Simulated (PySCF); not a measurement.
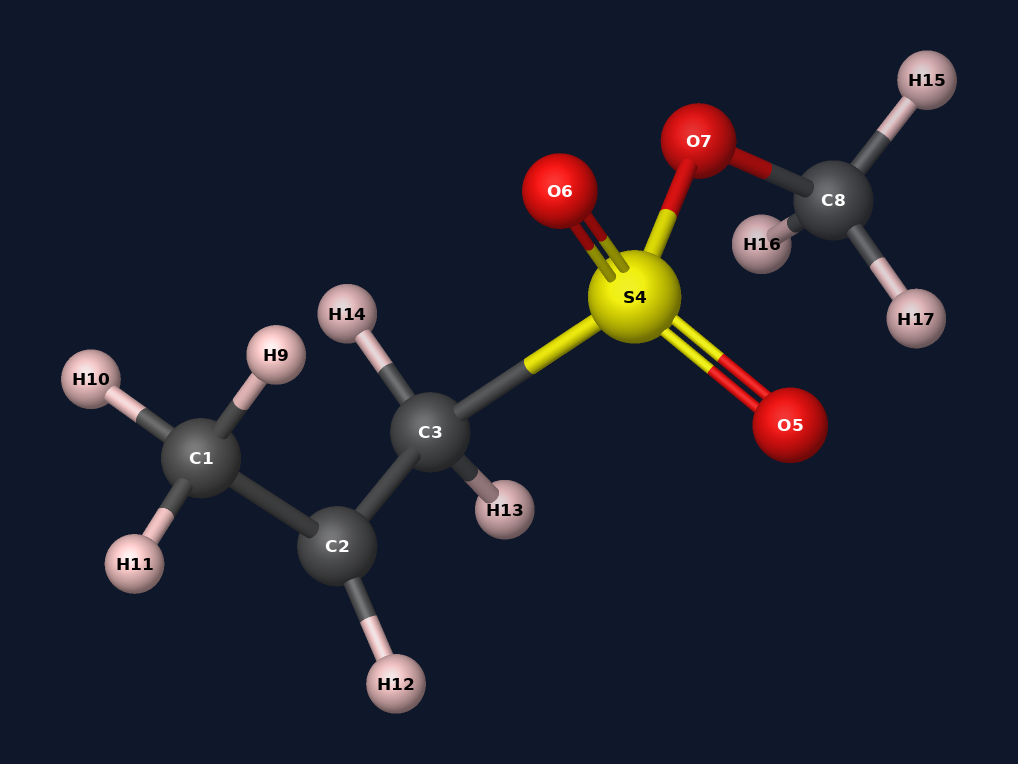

Charge 0, doublet. Computed geometry: GFN2-xTB optimisation. No frequency run is at hand to confirm it as a minimum. Computed with UKS B3LYP, pcH-1 on C H O S, non-relativistic (PySCF 2.14.0). Fermi-contact and spin-dipolar terms alone, no spin-orbit part.

Which nucleus has the largest dipolar (anisotropic) hyperfine coupling?

Answer. 13C at C2: principal values −73.0, −72.1, 145.0 MHz.

List the isotropic and dipolar parts for the nuclei with the largest dipolar parts, one of each equivalent set.

```
atom  isotope  a_iso (MHz)   dipolar part (MHz)
  C2      13C         99.0  −73.0, −72.1, 145.0
 H12       1H        −54.3    −34.4, −0.7, 35.1
  S4      33S        145.3   −10.7, −10.6, 21.3
  O7      17O        −15.0      −14.6, 7.1, 7.5
  O6      17O         −4.4       −9.2, 4.4, 4.8
  O5      17O         −1.1       −9.0, 4.3, 4.7
 H10       1H         68.2      −4.5, −4.0, 8.5
 H11       1H          9.9      −4.4, −3.6, 8.0
```

Run time: the PySCF run behind this (17 atoms in its input) took 88 s of wall time on one thread of Intel Xeon Platinum 8488C, with a peak memory of 0.97 GiB. The host was shared with other jobs.
